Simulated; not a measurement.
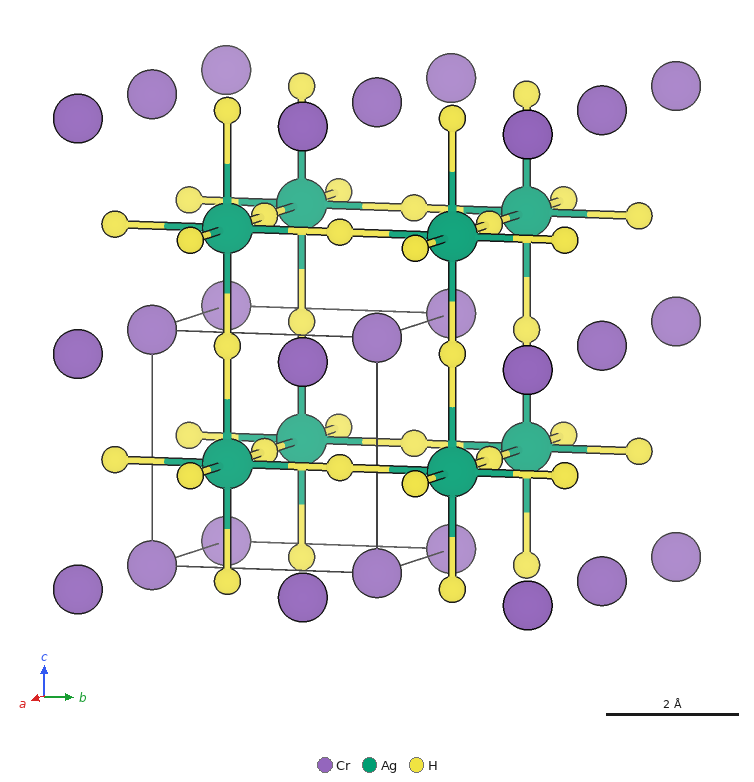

Fig. 1: The input geometry (ball-and-stick view of the cell of the calculation, repeated 2 × 2 × 2, seen slightly off an axis). An atom can appear more than once, as a periodic image.

# CrAgH$_{3}$: single-point calculation

System: CrAgH$_{3}$ (5 atoms in the cell).
Method: DFT PBE, scalar-relativistic, plane waves, PAW, spin-polarised.

The structure was made by swapping elements on the sites of another compound; it need not be a known phase. It belongs to a series of runs on one base structure; here: cubic perovskite type (Pm-3m, No. 221).

**Input**
```yaml
crystal:
  lattice:
    - [3.6063562177, 0.0, 0.0]
    - [0.0, 3.6063562177, 0.0]
    - [0.0, 0.0, 3.6063562177]
  atoms:
    - { symbol: Cr, position: [0.0, 0.0, 0.0], spin: 3.0 }
    - { symbol: Ag, position: [0.5, 0.5, 0.5] }
    - { symbol: H, position: [0.0, 0.5, 0.5] }
    - { symbol: H, position: [0.5, 0.0, 0.5] }
    - { symbol: H, position: [0.5, 0.5, 0.0] }
basis:
  ecutwfc: 420
kpoints:
  mp_grid: { grid: [6, 6, 6] }
hamiltonian:
  xc: pbe
scf:
  occupations: { method: gaussian, width: 0.1 }
  lower_state_search: "off"
output:
  forces: true
  stress: true
  eigenvalues: true
  populations: true
magnetization:
  spin_polarized: true
```

Hardware: 1 thread of Arm Neoverse V1, 24 GiB of memory available, shared host.

Launched with:
```bash
dft run input.yaml --threads 1 --pin off --max-ram 2560MiB --backend cpu --events-out ev --progress --plain --runs-dir out
```

**What the program printed**
```
Engine: dft, aarch64-unknown-linux-gnu
Pseudopotentials: kind: paw
Pseudopotential: Cr, paw, valence charge 14, recommended cutoff 420 eV (normal), Cr.paw
Pseudopotential: Ag, paw, valence charge 19, recommended cutoff 420 eV (normal), Ag.paw
Pseudopotential: H, paw, valence charge 1, recommended cutoff 420 eV (normal), H.paw
Functional definition: PBE
  parameter kappa = 0.804
  parameter beta = 0.06672455060314922
  exchange = pbe_x(kappa = kappa, mu = beta*pi^2/3)
  correlation = pbe_c(beta = beta)
Crystal: 5 atoms, lattice volume = 46.904 Å³
Basis set: ecut = 420 eV, 925 PW (Γ), exchange–correlation on 50×50×50 points (8 copies of the dense FFT grid, shifted against one another)
Bands: 25, of which v1, the nominal top of the filled ones, is band 18 counted from 1 (17 counted from 0)
Symmetry: 48 space group operations
Space group: Pm-3m (ITA 221), of the structure as read, at distance tolerance 3.6e-5 Å
Magnetic group: BNS 221.92 (UNI 1594), of the structure as read, at distance tolerance 3.6e-5 Å
k-points: 20 of 216
Non-local potential: Cr, projectors of the file, l = 0: 3, l = 1: 2, l = 2: 3, l = 3: 1
Non-local potential: Ag, projectors of the file, l = 0: 3, l = 1: 2, l = 2: 2, l = 3: 1
Non-local potential: H, projectors of the file, l = 0: 2, l = 1: 1
PAW form: soft (Blöchl's): semilocal exchange-correlation on the pseudo side does not see the compensation charge
PAW one-centre angular grid: Cr, 590 points (default); XC on 64 Gauss nodes
PAW one-centre angular grid: Ag, 590 points (default); XC on 64 Gauss nodes
PAW one-centre angular grid: H, 110 points (default); XC on 64 Gauss nodes
Initial density: superposition of atomic densities (chi_scale 0.1, normalization cell, long waves kept (reshape's long-wave potential 0.03 eV rms))
Starting moments: Σ|m| = 3 μB on 1 of 5 sites
Initial wavefunctions: pseudopotential atomic-orbital guess
Functional: x = pbe(κ = 0.804, μ = 0.2195149727645171), c = pbe(β = 0.06672455060314922)
SCF iter   1: F=—  HF=-11015.237132 eV  |F-HF|=—  |Δ(HF+E_count)|=         —  Δρ=9.84e-2 (↑9.84e-2 ↓8.84e-2)  dr2=1.47e1  dr2_m=1.09e0  M=3.837 μB ∫|m|=3.994 μB  β_m=0.30  ethr=3.10e-3  ⟨swp⟩=4.2  Hψ=3642  notcnv=0
preconditioner: auto → Kerker (q_TF=auto, 2.611 Å⁻¹)  [metal: Δε(μ)=0.060 eV  Ē_g=7.619 eV  σ=0.100 eV  W_gap=0.33  n_scr=18 (ndim 8)  ℏωp=24.2 eV  f_vac=0.000  D(μ)=1.52/eV (n_scr^D=6)]
spin=Collinear: Kerker preconditioning applied to the charge; magnetization (m = ρ↑ − ρ↓) channel mixes plain (no charge-response kernel on spin).
SCF iter   2: F=—  HF=-11013.067700 eV  |F-HF|=—  |Δ(HF+E_count)|=    2.17e0  Δρ=5.52e-2 (↑3.80e-2 ↓5.52e-2)  dr2=2.20e0  dr2_m=5.49e-1  M=3.966 μB ∫|m|=4.130 μB  β_m=0.30  ethr=3.10e-3  ⟨swp⟩=2.2  Hψ=2194  notcnv=0  defer=60
SCF iter   3: F=—  HF=-11012.655391 eV  |F-HF|=—  |Δ(HF+E_count)|=   4.12e-1  Δρ=3.84e-2 (↑3.57e-2 ↓3.84e-2)  dr2=4.25e-1  dr2_m=4.98e-1  M=4.065 μB ∫|m|=4.279 μB  β_m=0.30  ethr=3.10e-3  ⟨swp⟩=2.3  Hψ=1777  notcnv=0  defer=56
SCF iter   4: F=—  HF=-11012.608810 eV  |F-HF|=—  |Δ(HF+E_count)|=   4.66e-2  Δρ=2.98e-2 (↑2.98e-2 ↓2.80e-2)  dr2=8.34e-2  dr2_m=3.26e-1  M=4.109 μB ∫|m|=4.356 μB  β_m=0.30  ethr=1.18e-3  ⟨swp⟩=2.1  Hψ=1509  notcnv=0  defer=56
Mixer restart at iter 4: flushing history
spin-set hold released at iteration 4 (the charge has settled, or the pull on large starting moments outlasts its swing): the magnetisation degrees of freedom join the quasi-Newton model from the next iteration; the mixer history was flushed
SCF iter   5: F=—  HF=-11012.645040 eV  |F-HF|=—  |Δ(HF+E_count)|=   3.62e-2  Δρ=2.25e-2 (↑2.25e-2 ↓2.11e-2)  dr2=4.75e-2  dr2_m=1.88e-1  M=4.139 μB ∫|m|=4.403 μB  β_m=0.65  ethr=2.32e-4  ⟨swp⟩=1.5  Hψ=1355  notcnv=0  defer=56
SCF iter   6: F=—  HF=-11012.700872 eV  |F-HF|=—  |Δ(HF+E_count)|=   5.58e-2  Δρ=2.11e-3 (↑1.93e-3 ↓2.11e-3)  dr2=2.39e-3  dr2_m=1.12e-3  M=4.157 μB ∫|m|=4.517 μB  β_m=0.60  ethr=1.32e-4  ⟨swp⟩=2.0  Hψ=1887  notcnv=0  defer=56
SCF iter   7: F=—  HF=-11012.700968 eV  |F-HF|=—  |Δ(HF+E_count)|=   9.59e-5  Δρ=8.67e-4 (↑7.00e-4 ↓8.67e-4)  dr2=3.51e-4  dr2_m=1.19e-4  M=4.157 μB ∫|m|=4.519 μB  β_m=0.80  ethr=6.63e-6  ⟨swp⟩=2.4  Hψ=1544  notcnv=0  defer=56
SCF iter   8: F=—  HF=-11012.701341 eV  |F-HF|=—  |Δ(HF+E_count)|=   3.73e-4  Δρ=6.62e-4 (↑6.62e-4 ↓3.01e-4)  dr2=3.86e-4  dr2_m=3.33e-5  M=4.157 μB ∫|m|=4.522 μB  β_m=0.70  ethr=9.76e-7  ⟨swp⟩=2.0  Hψ=1611  notcnv=0  defer=56
SCF iter   9: F=—  HF=-11012.701312 eV  |F-HF|=—  |Δ(HF+E_count)|=   2.88e-5  Δρ=1.86e-4 (↑1.86e-4 ↓1.67e-4)  dr2=9.72e-6  dr2_m=1.06e-5  M=4.157 μB ∫|m|=4.525 μB  β_m=0.78  ethr=9.76e-7  ⟨swp⟩=2.0  Hψ=1161  notcnv=0  defer=56
SCF iter  10: F=—  HF=-11012.701281 eV  |F-HF|=—  |Δ(HF+E_count)|=   3.13e-5  Δρ=4.98e-5 (↑4.98e-5 ↓2.57e-5)  dr2=2.48e-6  dr2_m=2.59e-7  M=4.157 μB ∫|m|=4.527 μB  β_m=0.87  ethr=2.70e-8  ⟨swp⟩=2.0  Hψ=1507  notcnv=0  defer=56
SCF iter  11: F=-11012.701281 eV  HF=-11012.701281 eV  |F-HF|=9.51e-9  |Δ(HF+E_count)|=   5.32e-7  Δρ=8.41e-6 (↑8.41e-6 ↓5.48e-6)  dr2=5.61e-8  dr2_m=8.09e-9  M=4.157 μB ∫|m|=4.527 μB  ethr=2.78e-10  ⟨swp⟩=6.1  Hψ=3961  notcnv=0
the search or the solves at the SCF's close seem to have found levels that the self-consistency loop had missed (the run counts 1). By its estimate they hold under 1e-12 electrons; where the run keeps them, the occupations were computed again with them
SCF 1 converged in 11 iterations: F = -11012.701281 eV  dr2 = 5.61e-8
  greatest PAW one-centre occupation: 1.001 electrons in one spin orbital (limit 2), on the Ag atom at site 1 (counted from 0), in its partial waves of l = 0
```

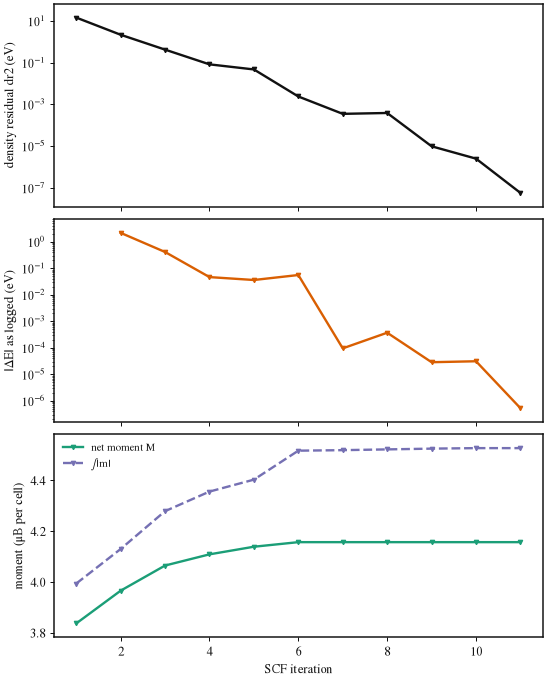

Fig. 2: Convergence of the self-consistent field: density residual dr2, size of the energy change and magnetic moment against the SCF iteration. The residual falls almost steadily, with no more than small rises. The net moment goes from 3.8 to 4.2 μB per cell.

```
SCF converged after 11 iterations
Magnetization: 4.1574 μB (20.0787 up, 15.9213 down)
Absolute magnetization: 4.5390 μB (∫|ρ↑−ρ↓|, with the PAW one-centre terms)
Spin contamination: 0.1606 ħ² per cell (⟨S²⟩ above its minimum at these occupations)
Per-site moments (μB) at R_I (Å): [(3.740143484372827, 1.05190756147535), (-0.03312626872205038, 0.743810969900625), (-0.03946865243054136, 0.743810969900625), (-0.039468652430541595, 0.743810969900625), (-0.03946865243054125, 0.743810969900625)]
Free energy (F): -11012.701281 eV
Harris-Foulkes:  -11012.701281 eV  (|F-HF|=9.51e-9)
Internal energy: -11012.696230 eV  (E = F + TS)
E sigma→0 (E₀):  -11012.698756 eV
Entropy (-TS):   -0.005051 eV (-1.010 meV/atom)
Fermi energy:    12.580396 eV
--- Per-component energies (eV) ---
  E_band       = -586.056705
  E_kinetic    = 909.700868
  E_local      = -4417.124189  (includes V_loc(G=0)·N_el)
  E_nonlocal   = 169.912245
  E_hartree    = 1928.163830
  E_xc         = -349.489604
  E_vxc        = -445.311267  (∫ρ·V_xc dr)
  E_paw        = -5103.527762  (= ΣΔE_a)
  E_vpaw       = -659.549790  (= ΣTr[D̂ρ^β])
  E_aug_tail   = -0.002377  (compensation charges beyond the density's cutoff)
  E_ewald      = -4150.329240
  E_smearing   = -0.005051  (= −TS)
  E_closure    = -0.000000  (closes the sum)
  Σ components = -11012.701281   (vs F -11012.701281, Δ=0.00e0)
--- Forces (eV/Å), atoms counted from 1 ---
  atom   1  Cr    -0.00000000    -0.00000000    -0.00000000
  atom   2  Ag     0.00000000    -0.00000000    -0.00000000
  atom   3  H      0.00000000     0.00000000    -0.00000000
  atom   4  H      0.00000000     0.00000000    -0.00000000
  atom   5  H      0.00000000    -0.00000000    -0.00000000
  max |Σ_I F_I| component: 1.01e-28 eV/Å
--- Stress (GPa, compression-positive) ---
        4.340058       0.000000       0.000000
        0.000000       4.340058       0.000000
        0.000000       0.000000       4.340058
  P = ⅓ Tr σ = 4.3401 GPa (43.401 kbar)
--- Band table (eV; the first three rows and the last of 40) ---
  k-point 0 ↑: bands = ["-81.5391", "-60.3900", "-45.0028", "-45.0028", "-45.0028", "-31.8065", "-31.8065", "-31.8065", "1.4471", "3.4869", "3.4869", "6.3510", "6.3510", "6.3510", "10.3052", "10.3052", "11.3268", "11.3268", "11.3268", "15.2286", "15.2286", "15.2286", "15.3542", "15.3542", "17.0261"]
  k-point 1 ↑: bands = ["-81.5390", "-60.3898", "-45.0047", "-45.0027", "-45.0027", "-31.8094", "-31.8063", "-31.8063", "1.7535", "3.5374", "3.6781", "6.2886", "6.2886", "6.3700", "10.1148", "10.2630", "11.1047", "11.1047", "11.3005", "12.5294", "15.2564", "15.9066", "15.9066", "15.9588", "19.2881"]
  k-point 2 ↑: bands = ["-81.5389", "-60.3896", "-45.0087", "-45.0025", "-45.0025", "-31.8152", "-31.8059", "-31.8059", "2.4562", "3.6424", "4.2679", "6.1677", "6.1677", "6.4087", "8.5347", "10.1712", "10.7626", "10.7626", "11.2473", "11.5443", "15.0568", "15.4232", "17.5705", "17.5705", "20.8268"]
  k-point 19 ↓: bands = ["-81.5743", "-56.4225", "-45.0461", "-45.0461", "-45.0461", "-27.8976", "-27.8976", "-27.8976", "5.6833", "5.6833", "5.6833", "6.2704", "6.2704", "6.7620", "6.7620", "6.7620", "12.9003", "15.3133", "15.3133", "15.5720", "15.5720", "15.5720", "15.8545", "15.8545", "15.8545"]
--- Löwdin populations: 5 sites ---
  site symbol       q [e]    m [muB]
     0     Cr     13.5198     4.3409
     1     Ag     18.2647    -0.0465
     2      H      1.3277    -0.0565
     3      H      1.3277    -0.0565
     4      H      1.3277    -0.0565
  spilling = 0.006462 (of n_electrons = 36.000000)
```

**File populations.tsv**
```
# site	symbol	l	j	q_up	q_dn
# orbitals = lowdin
# n_electrons = 36.000000
# spilling = 0.006462
0	Cr	0_3S	-	0.998874	0.998950
0	Cr	0_4S	-	0.273766	0.186336
0	Cr	1_3P	-	2.999626	2.999539
0	Cr	2_3D	-	4.658047	0.404623
1	Ag	0_4S	-	0.990243	0.989968
1	Ag	0_5S	-	0.313714	0.325620
1	Ag	1_4P	-	2.997759	2.998041
1	Ag	2_4D	-	4.807345	4.841971
2	H	0_1S	-	0.635577	0.692077
3	H	0_1S	-	0.635577	0.692077
4	H	0_1S	-	0.635577	0.692077
```

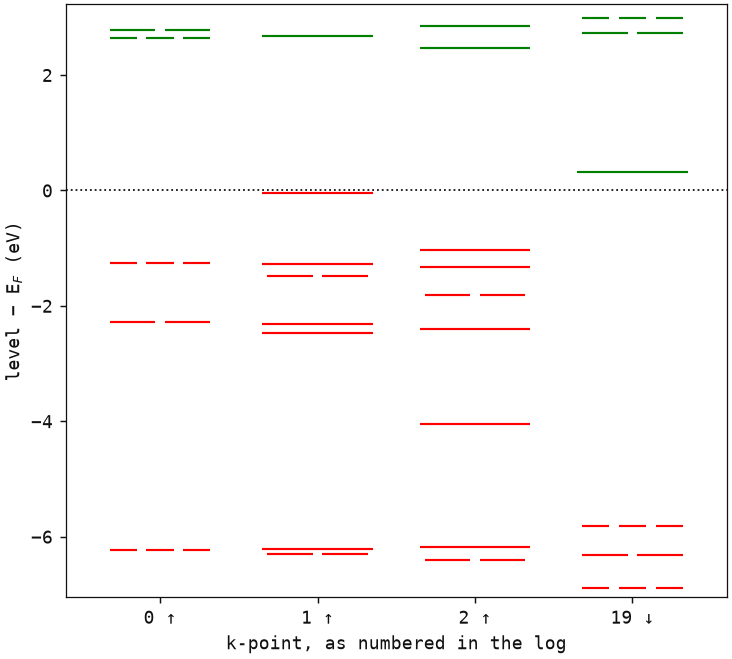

Fig. 3: Kohn–Sham levels near the Fermi level (dotted) at the few k-points that the log prints; levels within 0.02 eV of each other stand side by side. The system is metallic on the full mesh.

**Summary**

- outcome: converged
- space group (tolerance 0.01 Å): Pm-3m (221)
- electrons treated: 36
- free energy: −11012.7013 eV
- Fermi energy: 12.580 eV
- gap on the k-point mesh: none (metallic)
- net moment of the cell: 4.16 μB
- integrated absolute moment: 4.54 μB
- pressure: 4.34 GPa
- largest force (length of the vector): under 0.001 eV/Å
- wall time: 4.6 s
- peak memory: 0.32 GiB
